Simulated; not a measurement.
**O started in the second kind of void in spinel ZnAl2O4, 57 atoms, charge 0**

Wanted: geometry and frontier levels of the defect cell, compared across PBEsol and HSE06.

Method: density functional theory, PAW datasets, plane waves.

## (1) The system as built

57 atoms (8 Zn, 16 Al, 33 O); a = 8.091 Å, b = 8.091 Å, c = 8.091 Å, α = 90.00°, β = 90.00°, γ = 90.00°. All atoms were shaken off their sites by about 0.02 Å along each axis. Defect site 1: (0.500, 0.708, 0.292).

Steps to follow: (2) PBEsol relaxation at the single k point (¼, ¼, ¼), on 8 threads of Intel Xeon Platinum 8488C; (3) HSE06 single point at the single k point (¼, ¼, ¼), on 8 threads of Intel Xeon Platinum 8488C.

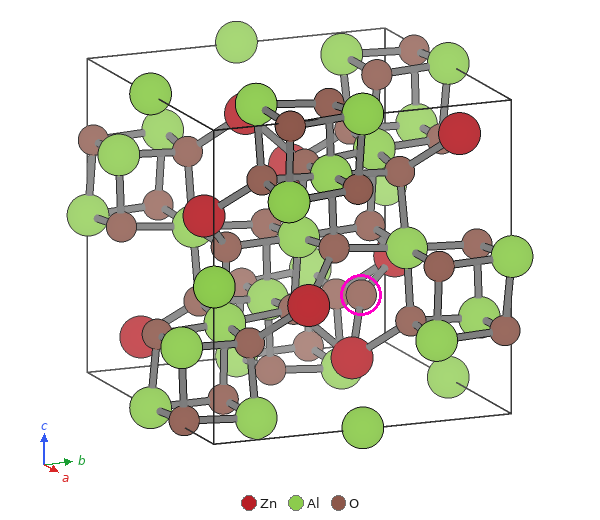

The starting cell, seen slightly off an axis (zinc red, aluminium green, oxygen brown). Rings mark the defect. Atoms on faces are repeated.

## (2) Relaxing the atoms with PBEsol

File in.yaml:

```yaml
crystal:
  lattice:
    - [8.090807, 0.000000, 0.000000]
    - [0.000000, 8.090807, 0.000000]
    - [0.000000, 0.000000, 8.090807]
  atoms:
    - { symbol: Zn, position: [0.871296, 0.373758, 0.376127] }
    - { symbol: Zn, position: [0.376155, 0.872858, 0.372376] }
    - { symbol: Zn, position: [0.370566, 0.374172, 0.873392] }
    - { symbol: Zn, position: [0.123956, 0.127124, 0.128758] }
    - { symbol: Zn, position: [0.878252, 0.877596, 0.876760] }
    - { symbol: Zn, position: [0.626034, 0.623708, 0.129072] }
    - { symbol: Zn, position: [0.625548, 0.126471, 0.629381] }
    - { symbol: Zn, position: [0.125402, 0.626250, 0.629775] }
    - { symbol: Al, position: [0.501827, 0.999450, 0.002247] }
    - { symbol: Al, position: [0.747906, 0.249571, 0.001897] }
    - { symbol: Al, position: [0.748652, 0.998893, 0.249829] }
    - { symbol: Al, position: [0.000152, 0.500979, 0.003590] }
    - { symbol: Al, position: [0.248022, 0.749441, 0.997383] }
    - { symbol: Al, position: [0.004039, 0.000450, 0.501837] }
    - { symbol: Al, position: [0.502187, 0.496652, 0.498436] }
    - { symbol: Al, position: [0.249752, 0.248216, 0.497688] }
    - { symbol: Al, position: [0.249629, 0.499601, 0.242006] }
    - { symbol: Al, position: [0.502435, 0.248615, 0.247007] }
    - { symbol: Al, position: [0.754124, 0.752300, 0.496080] }
    - { symbol: Al, position: [0.248711, 0.000140, 0.749922] }
    - { symbol: Al, position: [0.750765, 0.500623, 0.751472] }
    - { symbol: Al, position: [0.999417, 0.749330, 0.257513] }
    - { symbol: Al, position: [0.000542, 0.252876, 0.747643] }
    - { symbol: Al, position: [0.501433, 0.751393, 0.753530] }
    - { symbol: O, position: [0.513553, 0.016957, 0.237407] }
    - { symbol: O, position: [0.735984, 0.231971, 0.239704] }
    - { symbol: O, position: [0.515003, 0.237619, 0.009440] }
    - { symbol: O, position: [0.732241, 0.014528, 0.012606] }
    - { symbol: O, position: [0.013363, 0.513039, 0.237083] }
    - { symbol: O, position: [0.234086, 0.736026, 0.231818] }
    - { symbol: O, position: [0.014303, 0.736012, 0.015585] }
    - { symbol: O, position: [0.235004, 0.516363, 0.011545] }
    - { symbol: O, position: [0.015366, 0.013878, 0.742235] }
    - { symbol: O, position: [0.236881, 0.235380, 0.735224] }
    - { symbol: O, position: [0.011223, 0.232670, 0.513500] }
    - { symbol: O, position: [0.236654, 0.014173, 0.516729] }
    - { symbol: O, position: [0.261680, 0.264088, 0.261829] }
    - { symbol: O, position: [0.489005, 0.485321, 0.266133] }
    - { symbol: O, position: [0.484887, 0.260883, 0.484807] }
    - { symbol: O, position: [0.267121, 0.486555, 0.486331] }
    - { symbol: O, position: [0.517722, 0.510416, 0.732135] }
    - { symbol: O, position: [0.738753, 0.735250, 0.737617] }
    - { symbol: O, position: [0.508400, 0.733024, 0.512826] }
    - { symbol: O, position: [0.736731, 0.516321, 0.515005] }
    - { symbol: O, position: [0.759954, 0.764179, 0.263818] }
    - { symbol: O, position: [0.986438, 0.983833, 0.263676] }
    - { symbol: O, position: [0.984411, 0.764131, 0.488608] }
    - { symbol: O, position: [0.760776, 0.985632, 0.487341] }
    - { symbol: O, position: [0.760375, 0.263862, 0.761959] }
    - { symbol: O, position: [0.990155, 0.488602, 0.762936] }
    - { symbol: O, position: [0.989806, 0.261700, 0.985567] }
    - { symbol: O, position: [0.765696, 0.486504, 0.985072] }
    - { symbol: O, position: [0.268321, 0.767941, 0.762143] }
    - { symbol: O, position: [0.487926, 0.983505, 0.760636] }
    - { symbol: O, position: [0.492959, 0.763472, 0.987238] }
    - { symbol: O, position: [0.259373, 0.987165, 0.990163] }
    - { symbol: O, position: [0.499001, 0.708646, 0.291853] }
  symmetry: { detect: false }
kpoints:
  mp_grid: { grid: [1, 1, 1], shift: [0.25, 0.25, 0.25] }
hamiltonian:
  xc: pbesol
scf:
  occupations: { method: fermi_dirac, width: 0.01 }
relax:
  f_tol: 0.03
  max_steps: 80
  escape_saddle: false
  adjacent_minimum: "off"
output:
  forces: true
  eigenvalues: true
  populations: true
```

Run with:

```bash
$ dft run in.yaml --threads 8 --pin off --max-ram 13300MiB --runs-dir r --events-out ev --progress --plain
```

Output:

```text
Pseudopotentials: kind: paw
Functional definition: PBEsol
  exchange = pbesol_x
  correlation = pbesol_c
Crystal: 57 atoms, lattice volume = 529.634 Å³
Basis set: ecut = 420 eV, 10395 PW (Γ), exchange–correlation on 120×120×120 points (8 copies of the dense FFT grid, shifted against one another)
Bands: 228, of which v1, the nominal top of the filled ones, is band 171 counted from 1 (170 counted from 0)
Symmetry: 1 space group operations
k-points: 1
Non-local potential: Zn, projectors of the file, l = 0: 2, l = 1: 2, l = 2: 3, l = 3: 1
Non-local potential: Al, projectors of the file, l = 0: 2, l = 1: 2, l = 2: 1
Non-local potential: O, projectors of the file, l = 0: 2, l = 1: 2, l = 2: 1
PAW form: soft (Blöchl's): semilocal exchange-correlation on the pseudo side does not see the compensation charge
PAW frozen core: Zn, regenerated for the run's functional, and the local potential with it (the file was generated under x = pbe(κ = 0.804, μ = 0.2195149727645171), c = pbe(β = 0.06672455060314922))
PAW frozen core: Al, regenerated for the run's functional, and the local potential with it (the file was generated under x = pbe(κ = 0.804, μ = 0.2195149727645171), c = pbe(β = 0.06672455060314922))
PAW frozen core: O, regenerated for the run's functional, and the local potential with it (the file was generated under x = pbe(κ = 0.804, μ = 0.2195149727645171), c = pbe(β = 0.06672455060314922))
PAW one-centre angular grid: Zn, 590 points (default); XC on 64 Gauss nodes
PAW one-centre angular grid: Al, 110 points (default); XC on 64 Gauss nodes
PAW one-centre angular grid: O, 110 points (default); XC on 64 Gauss nodes
Initial density: superposition of atomic densities (neutral atoms: chi_scale 0, normalization atom), corrected by the library's trained network
Initial wavefunctions: pseudopotential atomic-orbital guess
Functional: x = pbesol(κ = 0.804, μ = 0.12345679012345678), c = pbesol(β = 0.046)
SCF iter   1: F=—  HF=-53206.876438 eV  |F-HF|=—  |Δ(HF+E_count)|=         —  Δρ=2.07e-2  dr2=1.61e0  ethr=1.77e-3  ⟨swp⟩=6.0  Hψ=969  notcnv=0  defer=35
preconditioner: auto → Resta (q_TF=auto, 2.536 Å⁻¹)  ε∞=4.7  [insulator: Δε(μ)=0.254 eV  Ē_g=15.603 eV  σ=0.010 eV  W_gap=1.00  n_scr=146 (ndim 8)  ℏωp=29.8 eV  f_vac=0.000  D(μ)=0.00/eV (n_scr^D=0)  ε∞_Penn≈4.7]
SCF iter   2: F=—  HF=-53206.497497 eV  |F-HF|=—  |Δ(HF+E_count)|=   3.79e-1  Δρ=1.41e-2  dr2=5.34e-1  ethr=4.70e-4  ⟨swp⟩=3.0  Hψ=443  notcnv=0  defer=48
SCF iter   3: F=—  HF=-53206.548322 eV  |F-HF|=—  |Δ(HF+E_count)|=   5.08e-2  Δρ=3.08e-2  dr2=1.99e0  ethr=1.56e-4  ⟨swp⟩=2.0  Hψ=360  notcnv=0  defer=48  recentre
SCF iter   4: F=—  HF=-53206.437351 eV  |F-HF|=—  |Δ(HF+E_count)|=   1.11e-1  Δρ=6.32e-3  dr2=1.13e-1  ethr=1.56e-4  ⟨swp⟩=2.0  Hψ=264  notcnv=0  defer=48
SCF iter   5: F=—  HF=-53206.423655 eV  |F-HF|=—  |Δ(HF+E_count)|=   1.37e-2  Δρ=2.03e-3  dr2=1.87e-2  ethr=3.32e-5  ⟨swp⟩=2.0  Hψ=186  notcnv=0  defer=48
SCF iter   6: F=—  HF=-53206.422363 eV  |F-HF|=—  |Δ(HF+E_count)|=   1.29e-3  Δρ=2.85e-3  dr2=2.16e-2  ethr=5.46e-6  ⟨swp⟩=2.0  Hψ=328  notcnv=0  defer=48
SCF iter   7: F=—  HF=-53206.421595 eV  |F-HF|=—  |Δ(HF+E_count)|=   7.68e-4  Δρ=2.98e-3  dr2=1.92e-2  ethr=5.46e-6  ⟨swp⟩=2.0  Hψ=181  notcnv=0  defer=48
SCF iter   8: F=—  HF=-53206.421331 eV  |F-HF|=—  |Δ(HF+E_count)|=   2.64e-4  Δρ=1.42e-3  dr2=3.83e-3  ethr=5.46e-6  ⟨swp⟩=1.0  Hψ=180  notcnv=0  defer=48
SCF iter   9: F=—  HF=-53206.421299 eV  |F-HF|=—  |Δ(HF+E_count)|=   3.18e-5  Δρ=1.64e-3  dr2=6.18e-3  ethr=1.12e-6  ⟨swp⟩=1.0  Hψ=180  notcnv=0  defer=48
SCF iter  10: F=—  HF=-53206.421103 eV  |F-HF|=—  |Δ(HF+E_count)|=   1.96e-4  Δρ=1.08e-3  dr2=3.13e-3  ethr=1.12e-6  ⟨swp⟩=1.0  Hψ=180  notcnv=0  defer=48
SCF iter  11: F=—  HF=-53206.421049 eV  |F-HF|=—  |Δ(HF+E_count)|=   5.41e-5  Δρ=1.39e-4  dr2=4.99e-5  ethr=9.15e-7  ⟨swp⟩=1.0  Hψ=180  notcnv=0  defer=48
SCF iter  12: F=-53206.421028 eV  HF=-53206.421047 eV  |F-HF|=1.90e-5  |Δ(HF+E_count)|=   1.76e-6  Δρ=5.84e-5  dr2=2.10e-5  ethr=6.58e-9  ⟨swp⟩=13.0  Hψ=1236  notcnv=0
SCF 1 converged in 12 iterations: F = -53206.421028 eV  dr2 = 2.10e-5
relax step   1: F+E_penalty+E_count = -53206.42102826 eV  Δ(F+E_penalty+E_count) = +0.000e0 eV  max|allowed force component| = 5.455e0 eV/Å  Δτ_max = 0.0000 Å  (12 SCF iters, dr2 threshold 2.25e-5 eV, accepted)
[... from here on, the SCF cycles and remarks between the steps are left out ...]
relax step   2: F+E_penalty+E_count = -53207.98408760 eV  Δ(F+E_penalty+E_count) = -1.563e0 eV  max|allowed force component| = 2.793e0 eV/Å  Δτ_max = 0.1147 Å  (9 SCF iters, dr2 threshold 1.00e-4 eV, accepted)
relax step   3: F+E_penalty+E_count = -53208.95076482 eV  Δ(F+E_penalty+E_count) = -9.667e-1 eV  max|allowed force component| = 1.708e0 eV/Å  Δτ_max = 0.1978 Å  (6 SCF iters, dr2 threshold 1.00e-4 eV, accepted)
relax step   4: F+E_penalty+E_count = -53209.65500098 eV  Δ(F+E_penalty+E_count) = -7.042e-1 eV  max|allowed force component| = 2.112e0 eV/Å  Δτ_max = 0.2000 Å  (6 SCF iters, dr2 threshold 1.00e-4 eV, accepted)
relax step   5: F+E_penalty+E_count = -53210.07362900 eV  Δ(F+E_penalty+E_count) = -4.186e-1 eV  max|allowed force component| = 2.088e0 eV/Å  Δτ_max = 0.1053 Å  (6 SCF iters, dr2 threshold 1.00e-4 eV, accepted)
relax step   6: F+E_penalty+E_count = -53210.77709314 eV  Δ(F+E_penalty+E_count) = -7.035e-1 eV  max|allowed force component| = 1.541e0 eV/Å  Δτ_max = 0.1926 Å  (6 SCF iters, dr2 threshold 1.00e-4 eV, accepted)
relax step   7: F+E_penalty+E_count = -53211.28160991 eV  Δ(F+E_penalty+E_count) = -5.045e-1 eV  max|allowed force component| = 1.059e0 eV/Å  Δτ_max = 0.2000 Å  (6 SCF iters, dr2 threshold 1.00e-4 eV, accepted)
relax step   8: F+E_penalty+E_count = -53211.42019497 eV  Δ(F+E_penalty+E_count) = -1.386e-1 eV  max|allowed force component| = 1.378e0 eV/Å  Δτ_max = 0.1958 Å  (6 SCF iters, dr2 threshold 1.00e-4 eV, accepted)
relax step   9: F+E_penalty+E_count = -53211.55851676 eV  Δ(F+E_penalty+E_count) = -1.383e-1 eV  max|allowed force component| = 6.484e-1 eV/Å  Δτ_max = 0.2000 Å  (6 SCF iters, dr2 threshold 1.00e-4 eV, accepted)
relax step  10: F+E_penalty+E_count = -53211.57284608 eV  Δ(F+E_penalty+E_count) = -1.433e-2 eV  max|allowed force component| = 3.603e-1 eV/Å  Δτ_max = 0.2000 Å  (6 SCF iters, dr2 threshold 9.31e-5 eV, accepted)
relax step  11: F+E_penalty+E_count = -53211.60176745 eV  Δ(F+E_penalty+E_count) = -2.892e-2 eV  max|allowed force component| = 7.751e-2 eV/Å  Δτ_max = 0.0626 Å  (6 SCF iters, dr2 threshold 2.88e-5 eV, accepted)
relax step  12: F+E_penalty+E_count = -53211.60385611 eV  Δ(F+E_penalty+E_count) = -2.089e-3 eV  max|allowed force component| = 1.992e-2 eV/Å  Δτ_max = 0.0116 Å  (7 SCF iters, accepted)
SCF converged after 7 iterations
Free energy (F): -53211.603856 eV
Harris-Foulkes:  -53211.603856 eV  (|F-HF|=7.87e-9)
Internal energy: -53211.603856 eV  (E = F + TS)
E sigma→0 (E₀):  -53211.603856 eV
Fermi energy:    10.287970 eV
--- Per-component energies (eV) ---
  E_band       = 566.600785
  E_kinetic    = 7348.121523
  E_local      = -24887.664777  (includes V_loc(G=0)·N_el)
  E_nonlocal   = 6712.984409
  E_hartree    = 9951.267564
  E_xc         = -4160.980048
  E_vxc        = -4028.207841  (∫ρ·V_xc dr)
  E_paw        = -26681.711257  (= ΣΔE_a)
  E_vpaw       = -4481.245929  (= ΣTr[D̂ρ^β])
  E_aug_tail   = 0.079650  (compensation charges beyond the density's cutoff)
  E_ewald      = -21501.550484
  E_core_change = 7.849565  (= ΣΔE_core)
  E_smearing   = -0.000000  (= −TS)
  E_closure    = 0.000000  (closes the sum)
  Σ components = -53211.603856   (vs F -53211.603856, Δ=0.00e0)
--- Forces (eV/Å), atoms counted from 1 ---
  atom   1  Zn    -0.00704011     0.00022343     0.00943446
  atom   2  Zn     0.00834704    -0.00039788     0.00469653
  atom   3  Zn     0.01144292    -0.00106702    -0.00244337
  atom   4  Zn     0.00259507    -0.00310639     0.00327497
  atom   5  Zn    -0.00885868    -0.00211502    -0.00506202
  atom   6  Zn    -0.00539723     0.00368051     0.00711805
  atom   7  Zn    -0.00396809    -0.01174591    -0.00270343
  atom   8  Zn     0.00955955     0.00644715    -0.00255180
  atom   9  Al     0.00516568    -0.00708177    -0.00867998
  atom  10  Al    -0.00941061    -0.00683929    -0.00042582
  atom  11  Al    -0.00781886    -0.00299837     0.00423975
  atom  12  Al     0.00010178    -0.00028269     0.00117848
  atom  13  Al     0.01655115     0.00198398    -0.00637493
  atom  14  Al    -0.00269887    -0.01102689     0.00797355
  atom  15  Al     0.00499027     0.01992354     0.00293280
  atom  16  Al     0.00932340    -0.00258332     0.00445936
  atom  17  Al     0.01170255     0.00722210     0.00847974
  atom  18  Al     0.00594416    -0.00259679     0.00558791
  atom  19  Al    -0.01436262     0.00028180    -0.00470456
  atom  20  Al     0.00910358    -0.00621840    -0.00413273
  atom  21  Al    -0.01332503     0.00572753    -0.01737378
  atom  22  Al    -0.00857272     0.00226404     0.01899736
  atom  23  Al    -0.00214839    -0.00634223    -0.00517065
  atom  24  Al     0.00208116     0.00227810    -0.01568229
  atom  25  O     -0.00653486     0.00788948    -0.00288088
  atom  26  O      0.00405059     0.00171663    -0.00181958
  atom  27  O     -0.00073994     0.00527779     0.00146550
  atom  28  O      0.00521108     0.00045927     0.00401556
  atom  29  O      0.00185639     0.00041616    -0.00499719
  atom  30  O     -0.01232707    -0.00746724    -0.01060344
  atom  31  O     -0.00096585     0.00014508     0.00057492
  atom  32  O     -0.00594900     0.00081433     0.00210178
  atom  33  O      0.00163418     0.00150713     0.00085974
  atom  34  O     -0.00345304     0.00275115     0.00103824
  atom  35  O      0.00093316     0.00351017    -0.00174452
  atom  36  O     -0.00495001     0.00886645    -0.00691933
  atom  37  O     -0.00630254     0.00024121    -0.00559137
  atom  38  O     -0.00399080    -0.00960014    -0.00769957
  atom  39  O     -0.00848366     0.00344055    -0.00303866
  atom  40  O     -0.00992391    -0.00966055    -0.00239307
  atom  41  O     -0.00128908    -0.00656177     0.00473421
  atom  42  O      0.01534391     0.00243090     0.01514229
  atom  43  O      0.00404497    -0.00369685    -0.00171140
  atom  44  O      0.00695522    -0.00571782    -0.00086116
  atom  45  O      0.01032329    -0.00327677    -0.00802306
  atom  46  O      0.00462824     0.00647714    -0.00809958
  atom  47  O      0.00474916     0.00279426    -0.00392157
  atom  48  O      0.00939333     0.00349980    -0.00445802
  atom  49  O      0.00976614     0.01024093     0.00684884
  atom  50  O      0.00293396    -0.00429106     0.00498451
  atom  51  O      0.00473528     0.00199287     0.00410473
  atom  52  O      0.00690429    -0.00073163    -0.00003157
  atom  53  O     -0.00922936    -0.00452253     0.01167718
  atom  54  O     -0.00573537     0.00822682     0.01017826
  atom  55  O     -0.00735869    -0.00079190     0.00162794
  atom  56  O     -0.00890664     0.00511568     0.00277573
  atom  57  O     -0.01071685    -0.00712080    -0.00035216
  max |Σ_I F_I| component: 8.64e-5 eV/Å
--- Band table (eV) ---
  k-point 0: bands = [... 159 lower levels ..., "6.9763", "6.9882", "6.9977", "7.0278", "7.0573", "7.1543", "7.1606", "7.2353", "7.3797", "7.4634", "8.0143", "8.1137", "12.4623", "13.5354", "13.7960", "13.8764", "14.1044", "14.4377", "14.6087", "14.6494", "14.8190", "15.6003", "15.7109", "15.7486", ... 45 higher levels ...]
--- Relaxed structure (12 steps of the walk, 12 accepted, 0 SCFs on fresh bases) ---
  F+E_penalty+E_count = -53211.60385611 eV   max|allowed force component| = 1.992e-2 eV/Å
  atoms:
    - { symbol: Zn, position: [0.8725500565936336, 0.37502313031021844, 0.37421517370341206] }
    - { symbol: Zn, position: [0.34596055511652785, 0.8940798319187824, 0.34251581867497877] }
[... 3 atoms left out ...]
    - { symbol: Zn, position: [0.6255103663379489, 0.6219545371663294, 0.13166755483457296] }
[... 8 atoms left out ...]
    - { symbol: Al, position: [0.4961676785550281, 0.48608128405327194, 0.49231656150921665] }
[... 14 atoms left out ...]
    - { symbol: O, position: [0.22733151129783155, 0.728861440012656, 0.2238147888620806] }
[... 7 atoms left out ...]
    - { symbol: O, position: [0.48231695785078865, 0.4725779527871708, 0.2528861612919648] }
[... 4 atoms left out ...]
    - { symbol: O, position: [0.5470116530424012, 0.80729455917103, 0.5436314409512768] }
[... 1 atom left out ...]
    - { symbol: O, position: [0.765273472208931, 0.7642587123342282, 0.26677683771954486] }
[... 9 atoms left out ...]
    - { symbol: O, position: [0.4872892033885607, 0.7622418656312258, 0.9911486869419134] }
[... 1 atom left out ...]
    - { symbol: O, position: [0.44950833796101597, 0.7014256736646436, 0.44276855918365465] }
--- Löwdin populations: 57 sites ---
  site symbol       q [e]
     0     Zn     10.4895
     1     Zn     10.4611
[... 3 atoms left out ...]
     5     Zn     10.4876
[... 8 atoms left out ...]
    14     Al      1.8162
[... 14 atoms left out ...]
    29      O      6.8831
[... 7 atoms left out ...]
    37      O      6.8829
[... 4 atoms left out ...]
    42      O      6.4399
[... 1 atom left out ...]
    44      O      6.8777
[... 9 atoms left out ...]
    54      O      6.8827
[... 1 atom left out ...]
    56      O      6.5163
  spilling = 0.008252 (of n_electrons = 342.000000)
```

Run time: 39 s. Hardware: 8 threads of Intel Xeon Platinum 8488C, shared host; peak memory 1.1 GiB.

Recorded steps of the relaxation:

| accepted step | energy change (eV) | largest force component (eV/Å) | SCF cycles |
| --- | --- | --- | --- |
| 1 | 0.000 | 5.455 | 12 |
| 2 | -1.563 | 2.793 | 9 |
| 3 | -2.530 | 1.708 | 6 |
| 4 | -3.234 | 2.112 | 6 |
| 5 | -3.653 | 2.088 | 6 |
| 6 | -4.356 | 1.541 | 6 |
| 7 | -4.861 | 1.059 | 6 |
| 8 | -4.999 | 1.378 | 6 |
| 9 | -5.137 | 0.648 | 6 |
| 10 | -5.152 | 0.360 | 6 |
| 11 | -5.181 | 0.078 | 6 |
| 12 | -5.183 | 0.020 | 7 |

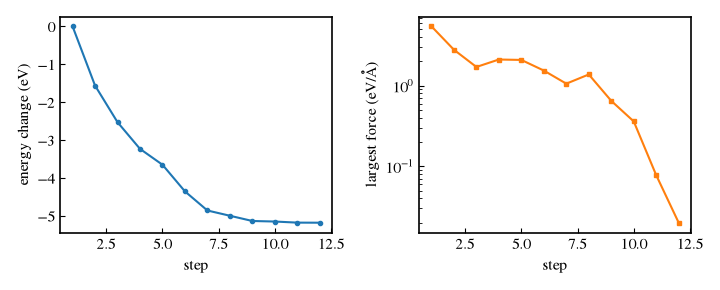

Energy and largest force component along the relaxation.

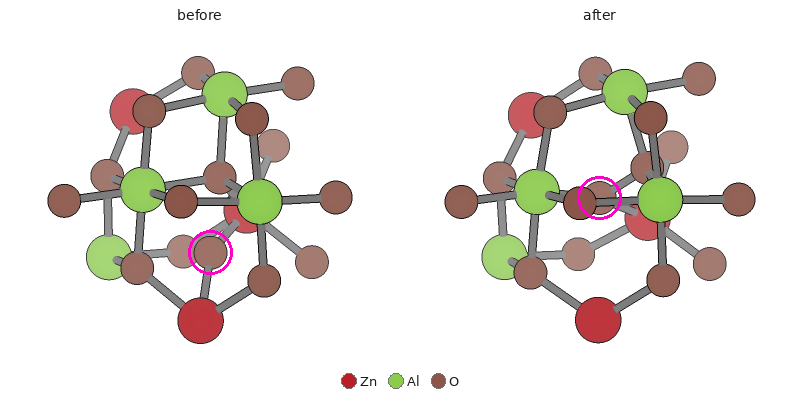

The atoms within about 4 Å of the defect, before and after. The placed atom is ringed.

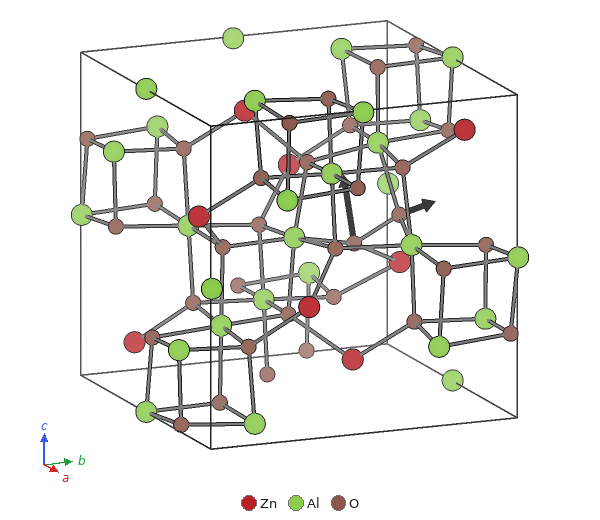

The relaxed cell; black arrows show the larger shifts of the atoms, drawn 1.3 times longer.

The shell about the placed atom O57 (Å):

| atom | before (Å) | after (Å) | own shift (Å) |
| --- | --- | --- | --- |
| O43 | 1.800 | 1.422 | 0.722 |
| Al15 | 2.395 | 1.827 | 0.110 |
| Zn2 | 1.783 | 1.947 | 0.384 |
| O38 | 1.821 | 2.421 | 0.158 |
| O40 | 3.037 | 2.436 | 0.151 |
| O30 | 2.209 | 2.534 | 0.103 |
| Al19 | 2.668 | 2.648 | 0.125 |
| Al24 | 3.751 | 2.668 | 0.097 |

At the single k point (¼, ¼, ¼) the filled levels end at 8.114 eV and the empty ones begin at 12.462 eV, a spacing of 4.35 eV.

(Part 1 of 2 ends here.)
